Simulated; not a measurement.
# Layer-resolved density of states of Ir(531)

The density of states of Ir(531), projected onto the atoms of each layer (PBE, 14 × 14 k-points in the plane). Symbols along the top name the layers, the dashed line is the Fermi level. The brightest or darkest 1 % of values share one colour.

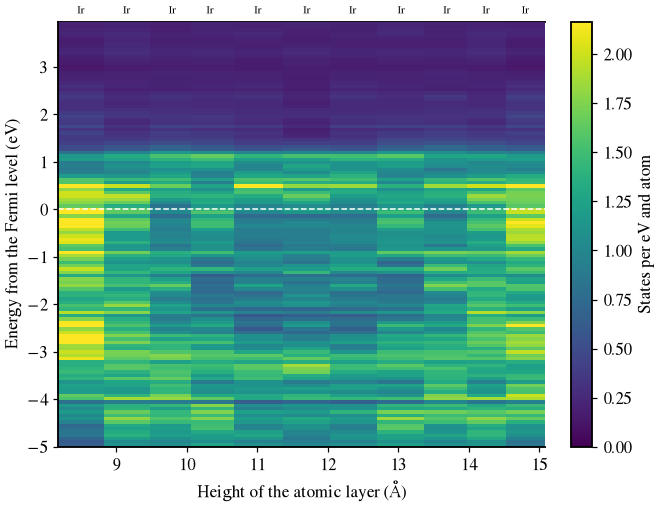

Within 1 eV of the Fermi level the lowest layer holds 1.79 states per eV and atom, the topmost 1.67 and the middle one 1.15. Near the lower face the layers keep the bulk's spacing, near the upper one they are relaxed. Spin–orbit coupling is left out.

Values given without a source come from calculations.

The run (SCF and DOS, PBE, Ir, 11 atoms, k-mesh 14×14×1, cutoff 420 eV) took 6.3 min on 4 threads of Arm Neoverse V2, shared host.
